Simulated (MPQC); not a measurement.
**RbBr (SMILES [Br][Rb]): a first try and a second**

Aim: a single-point energy of RbBr at MP2/3-21G.

The results are computed with MPQC 2.3.1.

2 further runs of the same task are left out: 2 set aside as unsound or not needed.

## Step 1: The molecule

RbBr: 2 atoms, total charge 0, spin state singlet. As SMILES, `[Br][Rb]`. Geometry: the measured bond length.

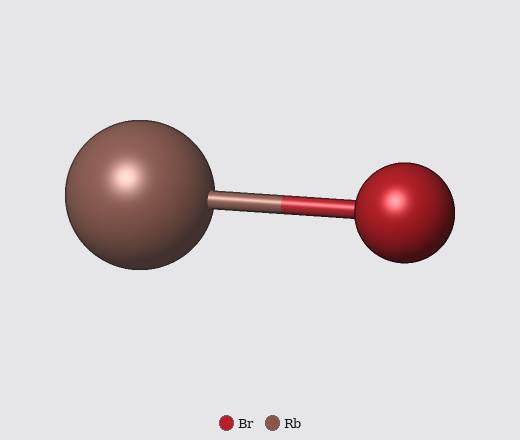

Viewed from a chosen angle; bromine red, rubidium brown.

## Step 2: Try one

input.in

```
% BrRb
molecule<Molecule>: (
    symmetry = c1
    unit = bohr
    { atoms geometry } = {
        Br [ 0.00000000 0.00000000 0.00000000 ]
        Rb [ 0.00000000 0.00000000 5.56475967 ]
    }
)
basis<GaussianBasisSet>: (
    name = "3-21G"
    molecule = $:molecule
    basisdir = "."
    puream = yes
)
mpqc: (
    checkpoint = no
    savestate = no
    restart = no
    do_energy = yes
    do_gradient = no
    optimize = no
    mole<MBPT2>: (
        molecule = $:molecule
        basis = $:basis
        memory = 1000000000
        method = mp
        nfzc = 23
        reference<CLHF>: (
            molecule = $:molecule
            basis = $:basis
            total_charge = 0
            memory = 1000000000
            print_evals = yes
            maxiter = 5
        )
    )
)
```

The basis set 3-21G is read from a file made from the Basis Set Exchange's data (not shown).

The run is started by

```console
$ mpqc input.in > input.out
```

Standard output:

```text
MPQC: Massively Parallel Quantum Chemistry
                                   Version 2.3.1

  Using IntegralV3 by default for molecular integrals evaluation

  CLSCF::init: total charge = 0

  docc = [ 36 ]
  nbasis = 48

  Molecular formula BrRb

  MPQC options:
    matrixkit     = <ReplSCMatrixKit>
    restart       = no
    checkpoint    = no
    savestate     = no
    do_energy     = yes
    do_gradient   = no
    optimize      = no
    write_pdb     = no
    print_mole    = yes
    print_timings = yes

    Using symmetric orthogonalization.
  n(basis):            48
  Maximum orthogonalization residual = 2.76402
  Minimum orthogonalization residual = 0.0756003
  Using symmetric orthogonalization.
  n(basis):            48
  Maximum orthogonalization residual = 2.76402
  Minimum orthogonalization residual = 0.0756003

  Entered memgrp based MP2 routine
  Static memory used per node:    22272 Bytes
  Minimum memory required:        707728 Bytes
  Batch size:                     13
   npass  rest  nbasis  nshell  nfuncmax
    1      0     48       22       5
   nocc   nvir   nfzc   nfzv
    36     12     23     0

  SCF::compute: energy accuracy = 1.0000000e-08

  nuclear repulsion energy =  232.7144525183

  integral intermediate storage = 245625 bytes
  integral cache = 999735559 bytes
  Starting from core Hamiltonian guess

  Beginning iterations.  Basis is 3-21G.
  iter     1 energy = -5481.4078034968 delta = 3.82192e-01
  iter     2 energy = -5484.7561268766 delta = 9.34417e-02
  iter     3 energy = -5484.8198269279 delta = 2.39868e-02
  iter     4 energy = -5484.8253455774 delta = 5.11000e-03
  iter     5 energy = -5484.8260361131 delta = 2.34945e-03

  A
        1 -547.94679    2.00000
        2 -486.60241    2.00000
        3  -74.67995    2.00000
        4  -67.39251    2.00000
        5  -67.39251    2.00000
        6  -67.39244    2.00000
        7  -64.61013    2.00000
        8  -57.79766    2.00000
        9  -57.79738    2.00000
       10  -57.79738    2.00000
       11  -12.08702    2.00000
       12   -9.60431    2.00000
       13   -9.40140    2.00000
       14   -9.40140    2.00000
       15   -9.40053    2.00000
       16   -7.18096    2.00000
       17   -7.17919    2.00000
       18   -7.17919    2.00000
       19   -4.63922    2.00000
       20   -4.63922    2.00000
       21   -4.63844    2.00000
       22   -4.63844    2.00000
       23   -4.63822    2.00000
       24   -2.90855    2.00000
       25   -2.90801    2.00000
       26   -2.90801    2.00000
       27   -2.90657    2.00000
[... 8 lines of this table left out ...]
       36   -0.27604    2.00000
       37   -0.01593    0.00000
       38    0.02415    0.00000
       39    0.02415    0.00000
       40    0.05174    0.00000
       41    0.07670    0.00000
       42    0.10501    0.00000
       43    0.10501    0.00000
       44    0.15320    0.00000
       45    0.98183    0.00000
       46    0.98183    0.00000
       47    0.99356    0.00000
       48    1.04378    0.00000

  HOMO is    36   A =  -0.276037
  LUMO is    37   A =  -0.015933

  total scf energy = -5484.8260361131
ERROR: SC EXCEPTION RAISED:
terminate called after throwing an instance of 'sc::ToleranceExceeded'
```

Wall time 0.38 s (1 thread of Intel Xeon 6975P-C (Granite Rapids), shared host).

## Step 3: Diagnosis

The iterations ended before the threshold was met.

The fault: the iteration cap is too low for convergence. To mend it: raise the iteration cap from 5.

## Step 4: Try two

run.in

```
% emacs should use -*- KeyVal -*- mode
molecule<Molecule>: (
   symmetry = c1
   unit = bohr
   { atoms geometry } = {
      Br [ 0.00000000   0.00000000   0.00000000 ]
      Rb [ 0.00000000   0.00000000   5.56475967 ]
   }
)
basis<GaussianBasisSet>: (
   name = "3-21G"
   molecule = $:molecule
   basisdir = "."
   puream = yes
)
mpqc: (
   checkpoint = no
   savestate = no
   restart = no
   do_energy = yes
   do_gradient = no
   optimize = no
   mole<MBPT2>: (
      molecule = $:molecule
      basis = $:basis
      memory = 1000000000
      method = mp
      nfzc = 23
      reference<CLHF>: (
         molecule = $:molecule
         basis = $:basis
         total_charge = 0
         memory = 1000000000
         print_evals = yes
         maxiter = 80
      )
   )
)
```

The basis set 3-21G is read from a file made from the Basis Set Exchange's data (not shown).

The run is started by

```console
$ mpqc -o run.out run.in
```

Standard output:

```text
MPQC: Massively Parallel Quantum Chemistry
[...]
  CLSCF::init: total charge = 0
[...]
  nbasis = 48
[...]
  iter     1 energy = -5481.4078034968 delta = 3.82192e-01
[...]
  LUMO is    37   A =  -0.016106
  total scf energy = -5484.8260786534
[...]
  MP2 correlation energy [au]:         -0.032593146638
  MP2 energy [au]:                   -5484.858671800012
Value of the MolecularEnergy: -5484.8586718000
[...]
        symmetry = c1
[...]
```

It took 0.99 s on 1 thread of Intel Xeon 6975P-C (Granite Rapids), shared host.

## Step 5: What came out

At MP2/3-21G:

| quantity | value |
| --- | --- |
| total energy | -5484.85867 Eh |
| HOMO energy (Hartree–Fock orbitals) | -7.49 eV |
| LUMO energy (Hartree–Fock orbitals) | -0.44 eV |
| HOMO–LUMO gap (Hartree–Fock orbitals) | 7.05 eV |
| correlation energy (23 core orbitals frozen) | -32.6 mEh |

In words: Relativity is left out although the molecule holds a heavy atom.
